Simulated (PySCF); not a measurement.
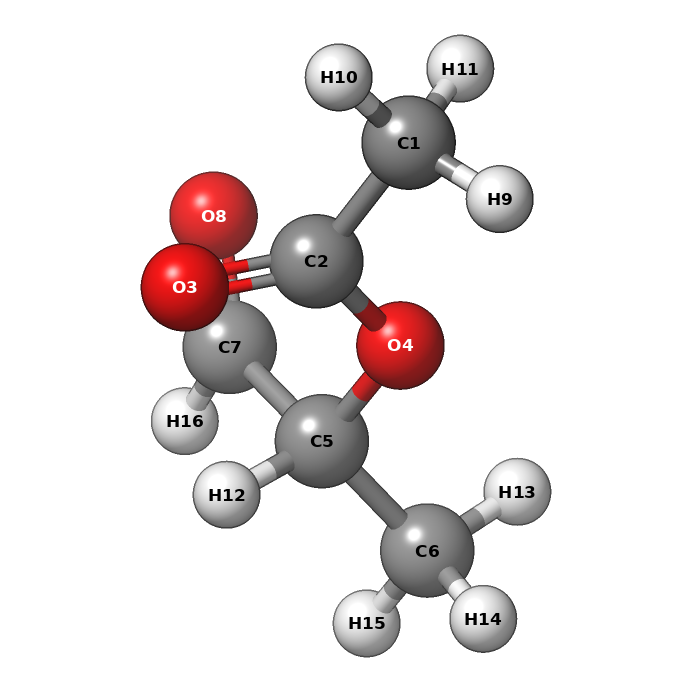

State: charge +1, doublet. The geometry was computed by an optimisation with GFN2-xTB. No frequency run is at hand to confirm it as a minimum. Level of theory: UKS B3LYP, pcH-1 on C H O, non-relativistic (PySCF 2.14.0).

Give the isotropic hyperfine couplings (Fermi-contact term alone) of C1, C2, O3, O4, C5, C6, C7, O8, H9, H10, H11, H12, H13, H14, H15, H16.

| atom | isotope | a_iso (MHz) |
| --- | --- | --- |
| C1 | 13C | 6.8 |
| C2 | 13C | −13.4 |
| O3 | 17O | −13.5 |
| O4 | 17O | −4.5 |
| C5 | 13C | −4.9 |
| C6 | 13C | −3.1 |
| C7 | 13C | −34.6 |
| O8 | 17O | −23.0 |
| H9 | 1H | 9.9 |
| H10 | 1H | −2.3 |
| H11 | 1H | −6.9 |
| H12 | 1H | 61.5 |
| H13 | 1H | 27.2 |
| H14 | 1H | 42.0 |
| H15 | 1H | 3.4 |
| H16 | 1H | 218.4 |

Time and hardware: the PySCF run behind this (16 atoms in its input) needed 91 s of wall time on one thread of Arm Neoverse V1, with a peak memory of 1 GiB. The host was shared with other jobs.
